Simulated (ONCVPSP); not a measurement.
Pseudopotential generation for Ni

System: nickel (Ni, Z = 28), core [Ar], reference valence 3d8 4s1 4p1, valence charge 10.
Method: ONCV potential, PBE, scalar-relativistic, made with ONCVPSP 4.0.1.

## The input
```
# ATOM AND REFERENCE CONFIGURATION
# atsym  z   nc   nv     iexc    psfile
  Ni 28.00    5    3        4      upf
#
#   n    l    f
    1    0    2.00
    2    0    2.00
    2    1    6.00
    3    0    2.00
    3    1    6.00
    3    2    8.00
    4    0    1.00
    4    1    1.00
#
# PSEUDOPOTENTIAL AND OPTIMIZATION
# lmax
    2
#
#   l,   rc,      ep,       ncon, nbas, qcut
    0    1.80    0.00    4    8    3.10
    1    2.95    0.00    5    9    2.70
    2    1.30    0.00    4    8   13.70
#
# LOCAL POTENTIAL
# lloc, lpopt,  rc(5),   dvloc0
    4    5    1.25   -1.00
#
# VANDERBILT-KLEINMAN-BYLANDER PROJECTORs
# l, nproj, debl
    0    1    2.60
    1    2    3.60
    2    2    2.30
#
# MODEL CORE CHARGE
# icmod, fcfact, rcfact
    1    0.45    0.00
#
# LOG DERIVATIVE ANALYSIS
# epsh1, epsh2, depsh
   -2.00    5.00    0.02
#
# OUTPUT GRID
# rlmax, drl
    6.00    0.01
#
# TEST CONFIGURATIONS
# ncnf
    4
# nvcnf
#   n    l    f
    3
    3    2    8.00
    4    0    2.00
    4    1    0.00
#
    3
    3    2    8.00
    4    0    1.00
    4    1    0.00
#
    3
    3    2    8.00
    4    0    0.00
    4    1    0.00
#
    3
    3    2    8.00
    4    0    0.00
    4    1    1.00
#
```

Run as:
```bash
oncvpsp.x < Ni.dat > Ni.out
```

## The program's output (extracts)
```
ONCVPSP  (Optimized Norm-Conservinng Vanderbilt PSeudopotential)
scalar-relativistic version 4.0.1

#   n    l    f        energy (Ha)
    1    0    2.00    -3.0186620E+02
    2    0    2.00    -3.6150870E+01
    2    1    6.00    -3.1110979E+01
    3    0    2.00    -4.1542889E+00
    3    1    6.00    -2.6966055E+00
    3    2    8.00    -3.9729886E-01
    4    0    1.00    -2.5293995E-01
    4    1    1.00    -7.7730036E-02

Reference configufation results
  iterations    32
  all-electron total energy (Ha)   -1.52036827D+03

Begin loop to  construct optimized pseudo wave functions
and semi-local pseudopoentials for all angular momenta

Calculating optimized projector #   1

 for l=   0

    Fraction of norm inside rc  0.185141
    Optimizing pswf for qcut=   3.09 a_B^-1,  ecut=   4.78 Ha
    Residual kinetic energy error=  1.70D-03 Ha

    Energy error per electron        Cutoff
         Ha          eV             Ha
         0.01000     0.27211        3.26
         0.00100     0.02721        5.45
         0.00010     0.00272       18.68
         0.00001     0.00027       38.60

   Wellstate for l =  1  n =  8
     eigenvalue =   3.5223
     asymptotic potential =   4.0223
     half-point radius =  5.4440

Calculating optimized projector #   1

 for l=   1

    Fraction of norm inside rc  0.312959
    Optimizing pswf for qcut=   2.70 a_B^-1,  ecut=   3.66 Ha
    Residual kinetic energy error=  1.62D-04 Ha

    Energy error per electron        Cutoff
         Ha          eV             Ha
         0.01000     0.27211        0.86
         0.00100     0.02721        1.56
         0.00010     0.00272        4.49
         0.00001     0.00027       25.39

Calculating optimized projector #   2

 for l=   1

    Fraction of norm inside rc  0.152250
    Optimizing pswf for qcut=   2.70 a_B^-1,  ecut=   3.66 Ha
    Residual kinetic energy error=  2.49D-01 Ha

    Energy error per electron        Cutoff
         Ha          eV             Ha
         0.01000     0.27211        6.98
         0.00100     0.02721       18.85
         0.00010     0.00272       34.24
         0.00001     0.00027       38.46

   Wellstate for l =  2  n =  5
     eigenvalue =   1.9027
     asymptotic potential =   2.4027
     half-point radius =  3.5783

Calculating optimized projector #   1

 for l=   2

    Fraction of norm inside rc  0.770909
    Optimizing pswf for qcut=  13.69 a_B^-1,  ecut=  93.65 Ha
    Residual kinetic energy error=  1.57D-07 Ha

    Energy error per electron        Cutoff
         Ha          eV             Ha
         0.01000     0.27211       55.31
         0.00100     0.02721       66.50
         0.00010     0.00272       74.90
         0.00001     0.00027       82.08

Calculating optimized projector #   2

 for l=   2

    Fraction of norm inside rc  0.066486
    Optimizing pswf for qcut=  13.69 a_B^-1,  ecut=  93.65 Ha
    Residual kinetic energy error=  2.18D-07 Ha

    Energy error per electron        Cutoff
         Ha          eV             Ha
         0.01000     0.27211       51.34
         0.00100     0.02721       64.50
         0.00010     0.00272       74.74
         0.00001     0.00027       83.03

Construct Vanderbilt / Kleinmman-Bylander projectors

B matrix Hermiticity error, ll=   1
   1   2   -2.9718E-05

  Orthonormal projector coefficients  5.0221E+00  5.9250E-01

B matrix Hermiticity error, ll=   2
   1   2   -2.2518E-04

  Orthonormal projector coefficients -1.3901E+01 -3.7241E+00

Model core correction analysis
  based on d2Exc/dn_idn_j

d2excae - all-electron derivatives

   -2.694592D-02   -6.771687D-03   -2.425356D-03
   -6.977136D-03   -2.456257D-02   -1.157663D-02
   -2.693880D-03   -1.315264D-02   -6.761986D-03

d2excps - pseudofunction derivatives with no core correction

   -4.630506D-02   -7.522721D-03   -2.625445D-03
   -7.729912D-03   -2.627112D-02   -1.214548D-02
   -2.897240D-03   -1.374337D-02   -6.986058D-03

rms 2nd derivative error    6.494700E-03

Polynomial model core charge

d2excps - pseudofunction derivatives with core correction

   -3.343786D-02   -6.665588D-03   -2.385951D-03
   -6.871026D-03   -2.459912D-02   -1.152883D-02
   -2.654438D-03   -1.310513D-02   -6.712996D-03

rms 2nd derivative error    2.164852E-03

Pseudoatom total energy  -37.942876

Diagnostic tests using Vanderbilt-Kleinman-Bylander pseudopotentials
  1 or more projectors used as specified by nproj input data

   l    rcore       rmatch      e in        delta e   norm test  slope test

   0   1.8010378   1.8557213  -0.2529399  -0.0000001   1.0000018   0.9999960

   1   2.9590700   3.0489138  -0.0777300  -0.0000000   1.0000023   1.0000440
   1   2.9590700   3.0489138   3.5222700   0.0000012   1.0000687   1.0000687

   2   1.3038628   1.3434509  -0.3972989  -0.0000046   1.0001209   1.0001322
   2   1.3038628   1.3434509   1.9027011   0.0000355   1.0002635   1.0002635

 Testing for bound ghosts
   n   l    E NL Schr. Eq   E Basis Diag.   E Cutoff

       0                       -2.059136     57.25  WARNING - GHOST(-)
   1   0       -0.252940       -0.234102     57.25

   2   1       -0.077730       -0.072677     44.94

   3   2       -0.397303       -0.393795    202.73

 Testing for highly-localized positive-energy ghosts
       l    <radius>/rc     E Basis Diag.   E Cutoff

       1        0.602942        4.337091     44.94  WARNING - GHOST(+)

Test configuration 0

   n   l     f        eae           eps        diff
   1   0  2.0000 -301.86620014
   2   0  2.0000  -36.15087028
   2   1  6.0000  -31.11097911
   3   0  2.0000   -4.15428891
   3   1  6.0000   -2.69660547
   3   2  8.0000   -0.39729886   -0.39730345   -4.59D-06
   4   0  1.0000   -0.25293995   -0.25294008   -1.30D-07
   4   1  1.0000   -0.07773004   -0.07773007   -3.51D-08

    Total energies and differences
      AE_ref= -1.52036827D+03  AE_tst= -1.52036827D+03  dif=  0.00D+00
      PS_ref= -3.79428757D+01  PS_tst= -3.79428757D+01  dif=  1.78D-13
      PSP excitation error= -1.78D-13

Test configuration 1

   n   l     f        eae           eps        diff
   1   0  2.0000 -301.79302479
   2   0  2.0000  -36.08165790
   2   1  6.0000  -31.04152425
   3   0  2.0000   -4.08135507
   3   1  6.0000   -2.62346029
   3   2  8.0000   -0.32611809   -0.32703434   -9.16D-04
   4   0  2.0000   -0.20737762   -0.20722534    1.52D-04

    Total energies and differences
      AE_ref= -1.52036827D+03  AE_tst= -1.52053716D+03  dif= -1.69D-01
      PS_ref= -3.79428757D+01  PS_tst= -3.81117663D+01  dif= -1.69D-01
      PSP excitation error= -5.46D-06

Test configuration 2

   n   l     f        eae           eps        diff
   1   0  2.0000 -302.12970706
   2   0  2.0000  -36.41105929
   2   1  6.0000  -31.37153017
   3   0  2.0000   -4.41610021
   3   1  6.0000   -2.95872329
   3   2  8.0000   -0.65871516   -0.65790961    8.06D-04
   4   0  1.0000   -0.48450941   -0.48489307   -3.84D-04

    Total energies and differences
      AE_ref= -1.52036827D+03  AE_tst= -1.52019455D+03  dif=  1.74D-01
      PS_ref= -3.79428757D+01  PS_tst= -3.77690680D+01  dif=  1.74D-01
      PSP excitation error= -9.26D-05

Test configuration 3

   n   l     f        eae           eps        diff
   1   0  2.0000 -302.52322818
   2   0  2.0000  -36.79354193
   2   1  6.0000  -31.75492161
   3   0  2.0000   -4.80484065
   3   1  6.0000   -3.34774717
   3   2  8.0000   -1.04241554   -1.03948067    2.93D-03

    Total energies and differences
      AE_ref= -1.52036827D+03  AE_tst= -1.51955692D+03  dif=  8.11D-01
      PS_ref= -3.79428757D+01  PS_tst= -3.71303610D+01  dif=  8.13D-01
      PSP excitation error= -1.17D-03

Test configuration 4

   n   l     f        eae           eps        diff
   1   0  2.0000 -302.19076081
   2   0  2.0000  -36.46852295
   2   1  6.0000  -31.42914470
   3   0  2.0000   -4.47709616
   3   1  6.0000   -3.01975227
   3   2  8.0000   -0.71735470   -0.71536524    1.99D-03
   4   1  1.0000   -0.30889214   -0.30924017   -3.48D-04

    Total energies and differences
      AE_ref= -1.52036827D+03  AE_tst= -1.51998564D+03  dif=  3.83D-01
      PS_ref= -3.79428757D+01  PS_tst= -3.75600803D+01  dif=  3.83D-01
      PSP excitation error= -1.72D-04
```

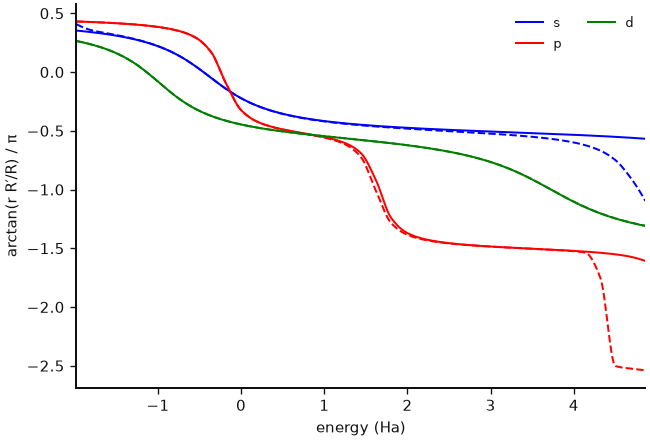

Unwrapped phase arctan(r R′/R) in units of π against energy, all-electron (solid) and pseudo (dashed); the pseudo phase is matched to the all-electron one at the reference energy. Here R(r) is the radial function. A near-vertical step is a level narrower than the spacing of the points behind the curves. Not drawn: f: not judged.

- Ghost states: Going away from the reference energies, the phases part by more than π/2 in: s at about 4.8 Ha (above its reference energy, pseudo phase lower); p at about 4.4 Ha (above its reference energy, pseudo phase lower, at the flagged ghost). Such a step is either a state that only one of the two atoms has or an ordinary level shifted in energy. The separate test gives: GHOST(-) flagged for s at -56.0 eV; GHOST(+) flagged for p at 118.0 eV. The bound ghosts lie below the range of the plot.
- Range over which the phases agree within 0.05 rad: s: between about -1.8 and 2.9 Ha; p: up to about 1.3 Ha; d: over the whole range drawn.

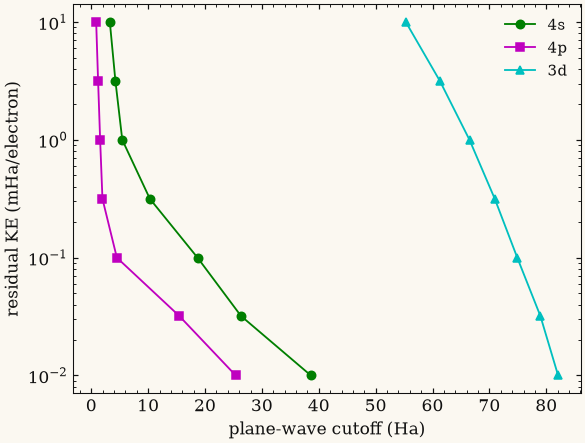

Residual kinetic energy of the pseudo-waves (the first of each channel, and further valence shells) beyond the plane-wave cutoff, as the generator prints it.

- Cutoffs for 1 mHa per electron: 3d: 67 Ha; 4s: 5.4 Ha; 4p: 1.6 Ha.
- Cutoffs for the occupied states: 66 Ha for 1 mHa and 75 Ha for 0.1 mHa per electron. The first is set by 3d.
- Hardest wave at 1 mHa per electron: 3d, with rc = 1.30 bohr and qcut = 13.7 1/bohr. The optimisation minimises, but can't always remove, the kinetic energy above qcut²/2 = 93.8 Ha, and a larger rc would as a rule soften the wave at some cost in transferability. The potential isn't sound: its ghost test gives GHOST(-) flagged for s at -56.0 eV; GHOST(+) flagged for p at 118.0 eV.

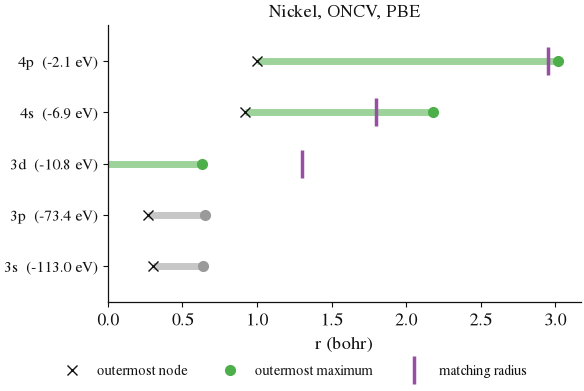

Outer shells of the all-electron reference atom: each bar runs from the outermost node (or the nucleus) to the outermost maximum of u(r); the tick is the radius chosen for the pseudo-wave. Shells without a tick have no pseudo-wave of their own. Levels, nodes and maxima are from ld1.x, scalar-relativistic.

- Radii against the shells: 3d: 1.30 bohr, outside the maximum; 4s: 1.80 bohr, between node and maximum; 4p: 2.95 bohr, between node and maximum.

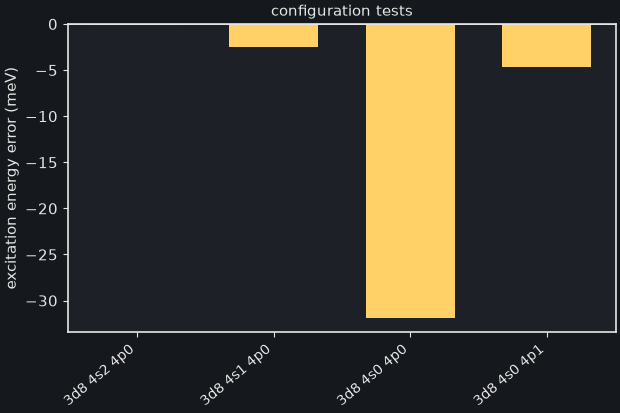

Errors, all-electron minus pseudo, of the energies of valence configurations relative to the unpolarised reference 3d8 4s1 4p1.

- Worst configuration: 3d8 4s0 4p0 (charge +2): the error is -32 meV on an all-electron energy of +22.08 eV relative to the reference, or 0.14 %.
- Errors in meV: 3d8 4s2 4p0: -0.1; 3d8 4s1 4p0: -2.5; 3d8 4s0 4p0: -32; 3d8 4s0 4p1: -4.7.

## Results in brief

- outcome: generated, with a ghost state
- cutoffs needed: 66 Ha and 75 Ha (the cutoffs at which the residual kinetic energy of the hardest occupied pseudo-wave falls to 1 and 0.1 mHa per electron)
- ghost test: GHOST(-) flagged for s at -56.0 eV; GHOST(+) flagged for p at 118.0 eV
- largest excitation error: -32 meV (all-electron minus pseudo) for 3d8 4s0 4p0, out of 4 test configurations
- rms error of d²Exc/dni dnj: 6.49 mHa without and 2.16 mHa with the model core
- clearest signs, in the scattering phases, of states that the all-electron atom lacks: p near 4.3 Ha
- range over which the phases arctan(r R′/R) at the test radius agree within 0.05 rad (a looser test near the poles than one of phase shifts): s: between about -1.8 and 2.9 Ha; p: up to about 1.3 Ha; d: over the whole range computed; f: not judged, local potential alone
- hardware: 1 CPU thread, shared host
- wall time: 4.8 s

## Notes

The potential has a bound ghost state, so it can't be used as it stands.
